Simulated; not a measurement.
## Run report: InSe, single-point calculation

System: InSe (slab, 8 atoms in the cell).
Method: DFT, PBE, dispersion d3bj, plane waves, PAW, PAW set soft_1, no spin polarisation.

The run did not end well. Figures and captions count atoms from 1; the log counts them from 0 in places.

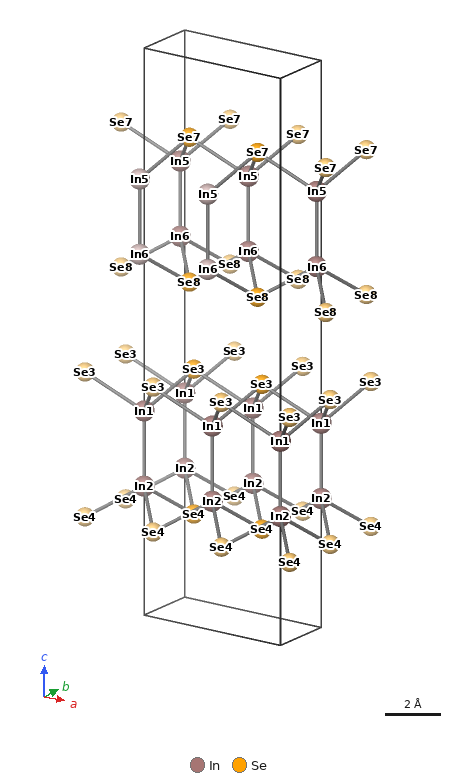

Figure 1. The structure (ball-and-stick view of the 2 × 1 repeat of the cell, with the vacuum cut short, seen slightly off an axis; neighbours outside the cell are drawn fainter; atoms are numbered from 1 in the order of the input).

What the run reported

```json
{"quantity": "outcome", "value": "not converged"}
{"quantity": "hardware", "value": "1 thread of Intel Xeon @ 2.50GHz (Skylake/Cascade Lake), 32 GiB of memory available, shared host"}
{"quantity": "wall time", "value": "1.8 min"}
{"quantity": "peak memory", "value": "1 GiB"}
```

Diagnosis

This input holds a deliberate fault: too few SCF iterations. The cap is below what the field needs. The run did not converge: “did not converge after 3 iterations: dr2 = 1.51e-1 (threshold 1.00e-7), under the density mixer `msr1`, which `scf.mixing.algorithm: auto` chose by the deck's other keys (type `scf.mixing.algorithm: msr1` to keep it) …” Its last values are not results.

The input
```yaml
crystal:
  lattice:
    - [4.0270577508, 0.0, 0.0]
    - [-2.0135288754, 3.4875343147, 0.0]
    - [0.0, 0.0, 28.2720995818]
  atoms:
    - { symbol: In, position: [0.0, 0.0, 0.3038549455] }
    - { symbol: In, position: [0.0, 0.0, 0.2049876945] }
    - { symbol: Se, position: [0.3333333333, 0.6666666667, 0.3496751192] }
    - { symbol: Se, position: [0.3333333333, 0.6666666667, 0.1591675209] }
    - { symbol: In, position: [0.0, 0.8888888889, 0.6114390981] }
    - { symbol: In, position: [0.0, 0.8888888889, 0.5125718471] }
    - { symbol: Se, position: [0.3333333333, 1.5555555556, 0.6572592717] }
    - { symbol: Se, position: [0.3333333333, 1.5555555556, 0.4667516734] }
basis:
  ecutwfc: 420
kpoints:
  mp_grid: { grid: [9, 9, 1] }
hamiltonian:
  xc: pbe
  pseudopotentials: { kind: paw, paw: { folder: soft_1 } }
  dispersion: d3bj
scf:
  occupations: { method: gaussian, width: 0.05 }
  max_iter: 3
output:
  forces: true
  eigenvalues: true
efield:
  axis: 3
  dipole_correction: true
  ramp_width: 0.04
```

Run as:
```bash
dft run input.yaml --threads 1 --pin off --max-ram 3072MiB --backend cpu --events-out ev --progress --plain --runs-dir out
```

The program's output
```
Engine: dft, x86_64-unknown-linux-gnu
Pseudopotentials: kind: paw
Pseudopotential: In, paw, valence charge 13, recommended cutoff 420 eV (normal), [file]
Pseudopotential: Se, paw, valence charge 16, recommended cutoff 420 eV (normal), [file]
Functional definition: PBE
  parameter kappa = 0.804
  parameter beta = 0.06672455060314922
  exchange = pbe_x(kappa = kappa, mu = beta*pi^2/3)
  correlation = pbe_c(beta = beta)
Crystal: 8 atoms, lattice volume = 397.068 Å³
Basis set: ecut = 420 eV, 7811 PW (Γ), exchange–correlation on 54×54×384 points (8 copies of the dense FFT grid, shifted against one another)
Bands: 70, of which v1, the nominal top of the filled ones, is band 58 counted from 1 (57 counted from 0)
Symmetry: 1 space group operations
k-points: 41 of 81 (time reversal used)
Non-local potential: In, projectors of the file, l = 0: 2, l = 1: 2, l = 2: 2, l = 3: 1
Non-local potential: Se, projectors of the file, l = 0: 2, l = 1: 2, l = 2: 3, l = 3: 1
PAW form: soft (Blöchl's): semilocal exchange-correlation on the pseudo side does not see the compensation charge
PAW one-centre angular grid: In, 590 points (default); XC on 64 Gauss nodes
PAW one-centre angular grid: Se, 590 points (default); XC on 64 Gauss nodes
Initial density: superposition of atomic densities (neutral atoms: chi_scale 0, normalization atom)
Initial wavefunctions: pseudopotential atomic-orbital guess
Functional: x = pbe(κ = 0.804, μ = 0.2195149727645171), c = pbe(β = 0.06672455060314922)
SCF iter   1: F=—  HF=-44274.986288 eV  |F-HF|=—  |Δ(HF+E_count)|=         —  Δρ=2.25e-2  dr2=3.93e0  ethr=3.10e-3  p=-0.000 e·Å  D=-2.65e-6 V/Å  ΔV_dip=0.00 eV  dr2_dipole=1.81e-10  V_vac-E_F(+/−)=5.59/5.59 eV  ⟨swp⟩=9.0  Hψ=28897  notcnv=0
efield: sawtooth ramp at fractional position 0.8882 (placed from the atoms, in the widest stretch of the axis that holds none; the zero of the levels goes with the place), width 0.0400; the density the first Hamiltonian is built on has a dipole p = -0.000 e·Å; the dipole correction subtracts the counter field D = -2.65e-6 V/Å, which shifts the + side's vacuum level by +0.00 eV against the − side's; the planar-averaged density in the ramp window peaks in size at 1.5e-5 e/Å³
preconditioner: auto → Resta (q_TF=auto, 2.222 Å⁻¹)  ε∞=2.4  [insulator: Δε(μ)=1.151 eV  Ē_g=13.577 eV  σ=0.050 eV  W_gap=1.00  n_scr=86 (ndim 8)  ℏωp=16.2 eV  f_vac=0.404  D(μ)=0.00/eV (n_scr^D=0)  ε∞_Penn≈2.4  vacuum switching on, ρ_ref=1.3e-2 e/Å³]
SCF iter   2: F=—  HF=-44274.144618 eV  |F-HF|=—  |Δ(HF+E_count)|=   8.42e-1  Δρ=1.12e-2  dr2=6.45e-1  ethr=3.10e-3  p=0.000 e·Å  D=1.52e-6 V/Å  ΔV_dip=-0.00 eV  dr2_dipole=9.89e-10  V_vac-E_F(+/−)=5.64/5.64 eV  ⟨swp⟩=10.7  Hψ=21691  notcnv=0
SCF iter   3: F=—  HF=-44274.079496 eV  |F-HF|=—  |Δ(HF+E_count)|=   6.51e-2  Δρ=5.88e-3  dr2=1.51e-1  ethr=5.56e-4  p=0.000 e·Å  D=1.76e-6 V/Å  ΔV_dip=-0.00 eV  dr2_dipole=2.64e-10  V_vac-E_F(+/−)=5.19/5.19 eV  ⟨swp⟩=9.2  Hψ=20099  notcnv=0
Error: did not converge after 3 iterations: dr2 = 1.51e-1 (threshold 1.00e-7), under the density mixer `msr1`, which `scf.mixing.algorithm: auto` chose by the deck's other keys (type `scf.mixing.algorithm: msr1` to keep it); raise `scf.max_iter`, which need not help a stalled SCF, or adjust the mixing (`scf.mixing`) or, under a smearing, its width (`scf.occupations.width`, in either direction: another width is another result); this run sums exchange and correlation on more points than the dense box has (`basis.xc_grid`), where a deck that converges on the dense box may not converge: try another level (where the key is left out runs that use forces, runs that use the stress, dielectric runs by a finite field, finite-displacement phonons, runs of phonons.displacement_patterns under a GGA or a meta-GGA, phonons by method: dfpt, dielectric runs by the response, runs on support functions, runs on PAW files under a meta-GGA or a hybrid on one, runs at kind: all_electron or under a hybrid on a GGA, runs under a text's formulas of a gradient, and runs on PAW files that evaluate rPW86 or Becke's exchange or LYP's correlation can take a finer level, which can go by the root key accuracy; a number is taken as typed), or, where it is served, `1`, the dense box, on which forces and the stress change with where the atoms sit on the grid; a lower level also moves a field's Born charges, by the response (dielectric, § Limitations, in the input reference) or by a finite field; under a meta-GGA, try another mixer (`scf.mixing.algorithm: anderson` or `broyden`); mind that the stability of the state on which such a run converges can go unchecked at the default of `scf.lower_state_search`; see `basis.xc_grid`, Limitations — the other mixer that `auto` picks from is left to try (`scf.mixing.algorithm: broyden`); it can need more iterations, either can converge an SCF that the other leaves open, and the two can end on different states; the input reference at `scf.mixing.algorithm` says more, and from which start to try it
```
